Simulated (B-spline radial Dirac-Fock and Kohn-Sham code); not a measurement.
Neutral hassium, M1 (3s) edge at 9268.7 eV (a computed orbital energy). Level of theory: first Born approximation, a Dirac–Hartree–Slater potential with a Latter tail, continuum alone (no white lines); calculated with a B-spline radial atomic code.

Predict the main features of the following plot. The generalised oscillator strength of one subshell against momentum transfer, at the energies in the key.

At 65 eV above the edge the optical limit (small q) is 0.0505 keV⁻¹; the strength rises to 0.111 keV⁻¹ at q ≈ 17 bohr⁻¹ and has dropped to half near q ≈ 32 bohr⁻¹. At 6 eV above the edge the optical limit is 0.0534 keV⁻¹.

The result:

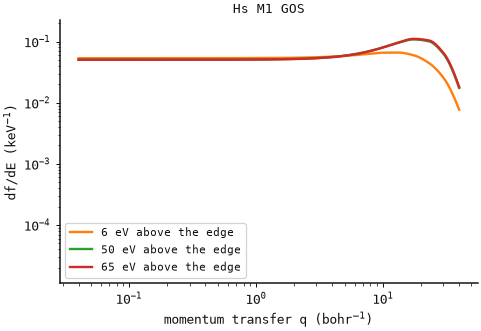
